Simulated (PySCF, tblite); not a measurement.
# C₂H₄: protonation, NMR shifts, electronic excitations, part 3 of 3

tblite 0.8.0 and PySCF 2.14.0. Atoms count from 0. The steps go on from the part before.

## (21) Protonation: wB97X-D3(BJ)/def2-TZVP

This step combines the energies above: geometries from PBE0-D3(BJ)/def2-SVP, zero-point and thermal terms from PBE0-D3(BJ)/def2-SVP.

Job settings and geometry (Å):

```
{"job": {"kind": "pa", "geom": {"xc": "PBE0", "basis": "def2-SVP", "d3": "d3bj", "grid": 1}, "hess": 1, "level": {"xc": "wB97X", "basis": "def2-TZVP", "d3": "d3bj", "solvents": ["cyclohexane"]}}, "charge": 0, "multiplicity": 1}
C     -0.663145    -0.037698    -0.013767
C      0.665256     0.038829    -0.000570
H     -1.291271     0.847252     0.127173
H     -1.182607    -0.988777    -0.165921
H      1.293400    -0.846115    -0.141471
H      1.184698     0.989911     0.151626
```

Output (the driver's rows laid out field by field):

```text
protonation site by site, wB97X-D3(BJ)/def2-TZVP // PBE0-D3(BJ)/def2-SVP

row 1
  formula                 C2H5
  charge                  1
  multiplicity            1
  kept                    no
  pieces                  1
  point_group             C2v
  atom                    0
  element                 C
  triplet_less_singlet_ev 3.9663
  bonds                   0 1; 0 2; 0 3; 0 6; 1 2; 1 4; 1 5
  electronic              718.82
  enthalpy                699.56
  free_energy             669.92
  solution                cyclohexane 816.8
  share_gas               1.0
  share_solution          cyclohexane 1.0
```

Wall time 2.8 min (1 thread of Arm Neoverse N1, shared host).

Energy given off on adding a proton (kJ/mol, gas phase, 298 K for the thermal columns):

| site | product | electronic | enthalpy | free energy |
| --- | --- | --- | --- | --- |
| C0 | C2H5 (rearranged) | 718.8 | 699.6 | 669.9 |

Free energies in a continuum (kJ/mol, same sign; the bare proton is left unsolvated, so these are no solution acidities or basicities): cyclohexane: C0 816.8.

## (22) NMR shifts: GIAO PBE0/pcSseg-1

Job settings and geometry (Å):

```
{"job": {"kind": "nmr", "xc": "PBE0", "basis": "pcSseg-1", "pop": false}, "charge": 0, "multiplicity": 1}
C     -0.663145    -0.037698    -0.013767
C      0.665256     0.038829    -0.000570
H     -1.291271     0.847252     0.127173
H     -1.182607    -0.988777    -0.165921
H      1.293400    -0.846115    -0.141471
H      1.184698     0.989911     0.151626
```

Method: GIAO PBE0/pcSseg-1 NMR shielding, non-relativistic, gas phase.

The program printed:

```text
coarse grid: 4656 points
cycle   1  E = -78.4435687564  dE = -9.585e-03  |g| = 2.500e-01  |ddm| = 1.939e+00
cycle   2  E = -78.4440183631  dE = -4.496e-04  |g| = 2.532e-01  |ddm| = 3.726e-01
cycle   3  E = -78.4611230834  dE = -1.710e-02  |g| = 3.272e-03  |ddm| = 1.869e-01
cycle   4  E = -78.4611270577  dE = -3.974e-06  |g| = 6.686e-04  |ddm| = 4.405e-03
final grid: 43904 points
cycle   5  E = -78.4733965951  dE = -8.392e-06  |g| = 4.566e-03  |ddm| = 1.137e-02
cycle   6  E = -78.4733965121  dE =  8.300e-08  |g| = 4.634e-03  |ddm| = 6.587e-03
cycle   7  E = -78.4734021734  dE = -5.661e-06  |g| = 3.874e-05  |ddm| = 3.281e-03
cycle   8  E = -78.4734021738  dE = -3.533e-10  |g| = 9.266e-06  |ddm| = 5.208e-05
converged SCF energy = -78.4734021738

GIAO shielding tensors (ppm)
atom      isotropic    diamagn.    paramagn.     s11        s22        s33       span
  0 C       52.398     255.599    -203.201    -72.774     62.631    167.336    240.111
  1 C       52.398     255.597    -203.199    -72.774     62.631    167.337    240.111
  2 H       25.535      30.286      -4.751     22.713     25.426     28.467      5.755
  3 H       25.535      30.285      -4.750     22.713     25.426     28.467      5.754
  4 H       25.535      30.283      -4.748     22.713     25.426     28.467      5.754
  5 H       25.535      30.285      -4.750     22.713     25.426     28.467      5.755
```

Run time: 1.5 s. Hardware: 1 thread of Arm Neoverse N1, shared host.

Shifts follow as δ = σ(reference) − σ, with reference shieldings (ppm) from runs at the same level and on the same kind of geometry: ¹H TMS 31.27, ¹³C TMS 184.4. The references are single molecules in the gas phase. Atoms listed in one row are averaged.

| atoms | environment | σ (ppm) | δ (ppm) | δ scaled to CDCl3 |
| --- | --- | --- | --- | --- |
| C0, C1 | terminal =CH2 carbon | 52.4 | 132.0 | 127.7 |
| H2, H3, H4, H5 | hydrogen on a terminal =CH2 carbon | 25.54 | 5.73 | 5.65 |

The scaled column applies a straight-line fit of computed shieldings to shifts measured in CDCl3 (root-mean-square error 0.21 ppm for H, 2.0 ppm for C).

## (23) Electronic excitations: TDDFT PBE0/def2-SVPD

The job, as its differences from that of step 22:

```diff
@@ -1,2 +1,2 @@
-{"job": {"kind": "nmr", "xc": "PBE0", "basis": "pcSseg-1", "pop": false}, "charge": 0, "multiplicity": 1}
+{"job": {"kind": "uv", "xc": "PBE0", "basis": "def2-SVPD", "nstates": 6, "ntriplets": 0}, "charge": 0, "multiplicity": 1}
 C     -0.663145    -0.037698    -0.013767
```

With the program's defaults for keys left out, this is: TDDFT PBE0/def2-SVPD, vertical, gas phase, core orbitals frozen in the response.

The program printed:

```text
coarse grid: 4656 points
cycle   1  E = -78.4010109692  dE = -2.666e-02  |g| = 2.359e-01  |ddm| = 2.748e+00
cycle   2  E = -78.4010576740  dE = -4.670e-05  |g| = 2.401e-01  |ddm| = 5.142e-01
cycle   3  E = -78.4171744496  dE = -1.612e-02  |g| = 3.852e-03  |ddm| = 2.410e-01
cycle   4  E = -78.4171801077  dE = -5.658e-06  |g| = 5.348e-04  |ddm| = 7.246e-03
final grid: 43904 points
cycle   5  E = -78.4293024988  dE = -9.258e-06  |g| = 4.247e-03  |ddm| = 5.676e-02
cycle   6  E = -78.4293023522  dE =  1.467e-07  |g| = 4.345e-03  |ddm| = 9.381e-03
cycle   7  E = -78.4293075905  dE = -5.238e-06  |g| = 3.997e-05  |ddm| = 4.332e-03
cycle   8  E = -78.4293075910  dE = -5.164e-10  |g| = 1.029e-05  |ddm| = 2.023e-04
converged SCF energy = -78.4293075910

Static polarisability (au): isotropic 26.886, principal 20.705 24.981 34.971

Singlet excitations
state   eV       nm        f      main configurations
  1   7.6841    161.4   0.06714   H->L+1 0.99
  2   7.8610    157.7   0.36117   H->L 0.96
  3   8.0406    154.2   0.00000   H-1->L 0.98
  4   8.3878    147.8   0.00000   H->L+2 0.99
  5   9.0029    137.7   0.00000   H->L+3 0.98
  6   9.6502    128.5   0.00000   H-2->L 0.98
```

Run time: 2.2 s. Hardware: 1 thread of Arm Neoverse N1, shared host.

The orbitals next to the gap, with their largest atomic shares:

| orbital | eV | atoms |
| --- | --- | --- |
| HOMO−3 | -13.14 | C1 30 %, C0 30 %, H4 10 % |
| HOMO−2 | -11.84 | C1 36 %, C0 36 %, H2 7 % |
| HOMO−1 | -9.94 | C0 27 %, C1 27 %, H5 11 % |
| HOMO | -7.90 | C0 42 %, C1 42 % |
| LUMO | 0.08 | C1 39 %, C0 39 %, H3 6 % |
| LUMO+1 | 1.20 | C0 31 %, C1 31 %, H2 9 % |
| LUMO+2 | 1.75 | C1 18 %, C0 18 %, H4 16 % |

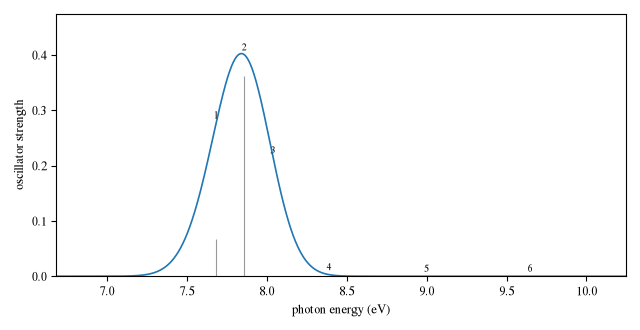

Absorption spectrum from the 6 singlet states computed; above the last one it falls off for lack of states. Lines are broadened to a width of 0.40 eV (Gaussian).

Further results of this job:

| property | computed |
| --- | --- |
| dipole moment (D) | 0.00 |
| polarisability (Å³) | 3.98 |
| HOMO–LUMO gap (eV) | 7.98 |
| −ε(HOMO) (eV) | 7.90 |

## (24) Electronic excitations (C₂H₅+, multiplicity 1): TDDFT PBE0/def2-SVPD

Job settings and geometry (Å):

```
{"job": {"kind": "uv", "xc": "PBE0", "basis": "def2-SVPD", "nstates": 6, "ntriplets": 0}, "charge": 1, "multiplicity": 1}
C     -0.677145    -0.300957     0.403498
C      0.578603     0.080951    -0.021009
H     -0.511236     0.651634    -0.488696
H     -1.224432    -1.102365    -0.110438
H      1.055184    -0.408572    -0.880826
H      1.131181     0.872982     0.501710
H     -1.147105     0.180254     1.271401
```

Method: TDDFT PBE0/def2-SVPD, vertical, gas phase, core orbitals frozen in the response.

The program printed:

```text
coarse grid: 5272 points
cycle   1  E = -78.6763765354  dE =  3.363e-01  |g| = 1.802e-01  |ddm| = 2.812e+00
cycle   2  E = -78.6858515196  dE = -9.475e-03  |g| = 1.137e-01  |ddm| = 5.611e-01
cycle   3  E = -78.6895131107  dE = -3.662e-03  |g| = 1.511e-02  |ddm| = 1.688e-01
cycle   4  E = -78.6895610983  dE = -4.799e-05  |g| = 5.525e-03  |ddm| = 2.121e-02
cycle   5  E = -78.6895695925  dE = -8.494e-06  |g| = 7.250e-04  |ddm| = 8.215e-03
final grid: 49280 points
cycle   6  E = -78.7005703969  dE = -1.890e-05  |g| = 3.315e-03  |ddm| = 2.464e-02
cycle   7  E = -78.7005710425  dE = -6.456e-07  |g| = 3.034e-03  |ddm| = 7.160e-03
cycle   8  E = -78.7005734833  dE = -2.441e-06  |g| = 1.170e-04  |ddm| = 3.416e-03
cycle   9  E = -78.7005734867  dE = -3.462e-09  |g| = 4.400e-05  |ddm| = 2.202e-04
cycle  10  E = -78.7005734873  dE = -5.395e-10  |g| = 1.165e-05  |ddm| = 7.533e-05
converged SCF energy = -78.7005734873

Static polarisability (au): isotropic 20.715, principal 17.151 19.406 25.588

Singlet excitations
state   eV       nm        f      main configurations
  1   7.1670    173.0   0.00087   H->L 1.00
  2   8.5330    145.3   0.05718   H-1->L 0.81, H-2->L 0.18
  3  10.2614    120.8   0.00000   H-3->L 0.88, H->L+1 0.11
  4  10.7173    115.7   0.21791   H-2->L 0.80, H-1->L 0.16
  5  10.8534    114.2   0.00000   H->L+1 0.88, H-3->L 0.11
  6  11.9334    103.9   0.12795   H-1->L+1 0.89
```

It took 2.9 s on 1 thread of Arm Neoverse N1, shared host.

Frontier orbitals and where they lie:

| orbital | eV | atoms |
| --- | --- | --- |
| HOMO−3 | -21.19 | C0 30 %, C1 30 %, H3 9 % |
| HOMO−2 | -20.64 | C0 31 %, C1 31 %, H2 10 % |
| HOMO−1 | -18.75 | C0 39 %, C1 39 %, H2 11 % |
| HOMO | -17.89 | C1 28 %, C0 28 %, H5 11 % |
| LUMO | -8.60 | C1 39 %, C0 39 %, H2 8 % |
| LUMO+1 | -5.35 | H2 36 %, C0 29 %, C1 29 % |
| LUMO+2 | -4.09 | C1 27 %, C0 27 %, H6 11 % |

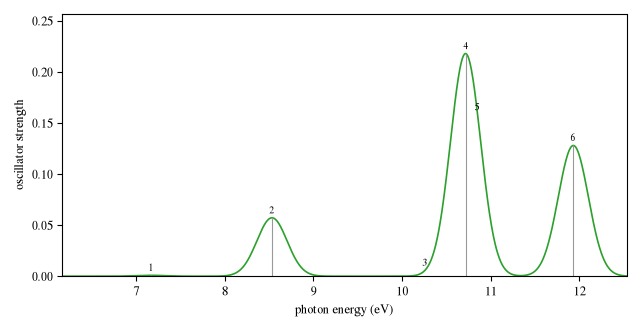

Absorption spectrum from the 6 singlet states computed; above the last one it falls off for lack of states. Lines are broadened to a width of 0.40 eV (Gaussian).

Ground-state properties from the same run:

| property | computed |
| --- | --- |
| polarisability (Å³) | 3.07 |
| HOMO–LUMO gap (eV) | 9.30 |
| −ε(HOMO) (eV) | 17.89 |

## (25) Spectra of the species

Job settings and geometry (Å):

```
{"job": {"kind": "pa", "geom": {"xc": "PBE0", "basis": "def2-SVP", "d3": "d3bj", "grid": 1}, "hess": 1, "level": {"xc": "wB97X", "basis": "def2-TZVP", "d3": "d3bj", "solvents": ["cyclohexane"]}, "spectra": true}, "charge": 0, "multiplicity": 1}
C     -0.663145    -0.037698    -0.013767
C      0.665256     0.038829    -0.000570
H     -1.291271     0.847252     0.127173
H     -1.182607    -0.988777    -0.165921
H      1.293400    -0.846115    -0.141471
H      1.184698     0.989911     0.151626
```

The program printed:

```text
nmr C=C +0: GIAO PBE0/pcSseg-1 NMR shielding, non-relativistic, gas phase
uv C=C +0: TDDFT PBE0/def2-SVPD, vertical, gas phase, core orbitals frozen in the response
uv C2H5 +1: TDDFT PBE0/def2-SVPD, vertical, gas phase, core orbitals frozen in the response
```

It took 6.8 s on 1 thread of Arm Neoverse N1, shared host.

This step only lists the spectra that were run on the species above.

## (26) Summary of results

The summary covers parts 1 to 3.

```
                                                               quantity                        value
                              strongest single infrared mode (GFN2-xTB)         3129 cm⁻¹, 93 km/mol
                                           zero-point energy (GFN2-xTB)                31.3 kcal/mol
                                                            point group                          D2h
                                   rotational constants (main isotopes)     144.57, 30.04, 24.87 GHz
                     proton affinity (−ΔH), C0 (wB97X-D3(BJ)/def2-TZVP)                 699.6 kJ/mol
¹³C shifts against TMS (PBE0/pcSseg-1, means over atoms taken as alike)                    132.0 ppm
 ¹H shifts against TMS (PBE0/pcSseg-1, means over atoms taken as alike)                     5.73 ppm
                                        lowest singlet (PBE0/def2-SVPD)  7.68 eV (161 nm), f = 0.067
                               brightest single state of those computed  state 2, 7.86 eV, f = 0.361
```

What this shows: All 12 modes are real, so the xTB geometry is a minimum. The strongest single mode, at 3129 cm⁻¹, has its largest shares on H5, H4, H3 and H2 (the list is cut at 4 atoms). GFN2-xTB is a fitted tight-binding method: band positions and strengths are rough. Its intensities can rank the bands wrongly. The optimisation took 2 steps and gained 0.027 eV; among the close pairs (by a distance rule), C1–H5 changed most, from 1.078 to 1.094 Å (PBE0/def2-SVP). The proton affinity (−ΔH) at C0 is 699.6 kJ/mol at wB97X-D3(BJ)/def2-TZVP; zero-point and thermal terms move it by -19.2 kJ/mol from the electronic value. At PBE0/pcSseg-1: The largest span, 240 ppm, is at C0, C1, where the paramagnetic term is -203 ppm. The lowest singlet, at 7.68 eV, is HOMO→LUMO+1 0.99 and is bright; of the 6 states computed, the strongest absorption comes from state 2 at 7.86 eV.
